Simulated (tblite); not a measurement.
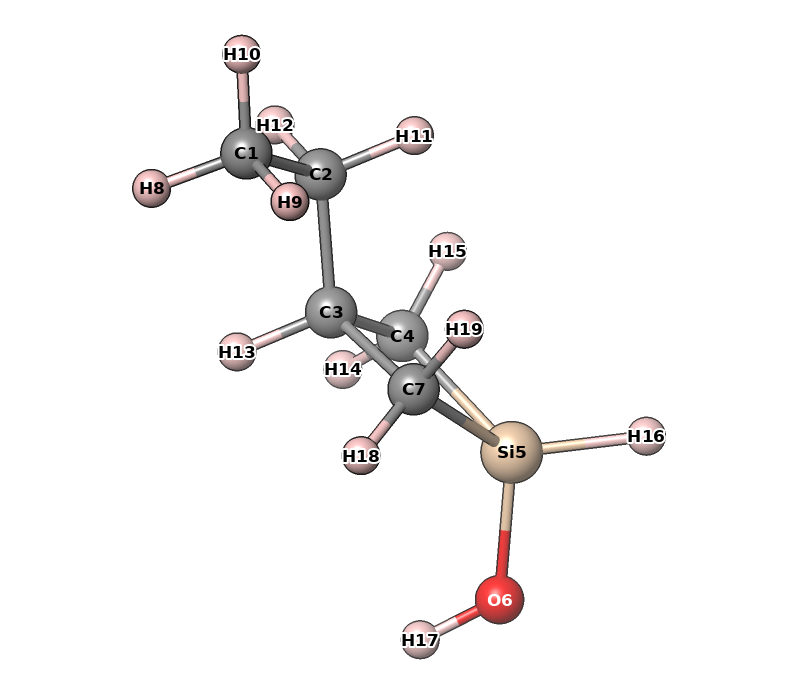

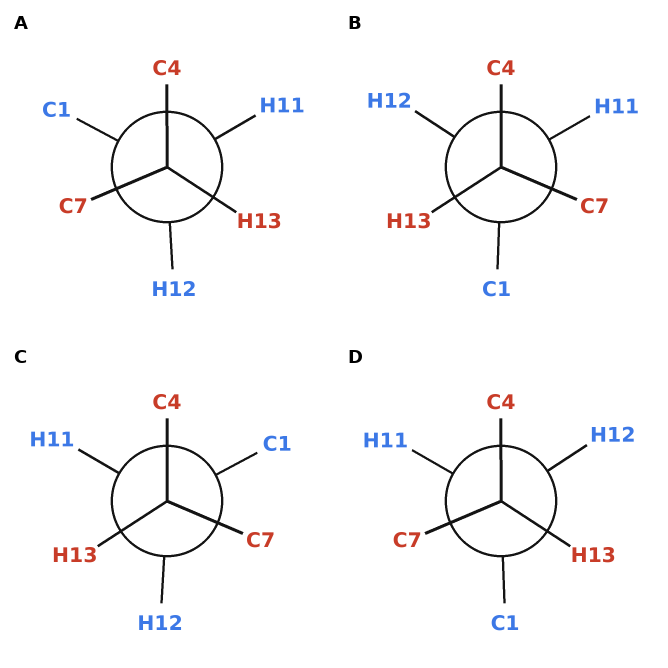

Atoms fade into the background with distance from the viewer. Bonds that would overlap in a projection are set slightly apart. The computed structure is the end point of a GFN2-xTB optimisation. A GFN2-xTB frequency run at this geometry shows a minimum.

### Which Newman projection shows the view along C3–C2, with C3 in front?

D. The torsion angle C4–C3–C2–C1 is 178°, antiperiplanar (anti).

The GFN2-xTB harmonic vibrations run behind this (19 atoms in its input) took 1.1 s of wall time on one thread of Arm Neoverse N1, with a peak memory of 0.18 GiB. The host was shared with other jobs, which can slow a run.
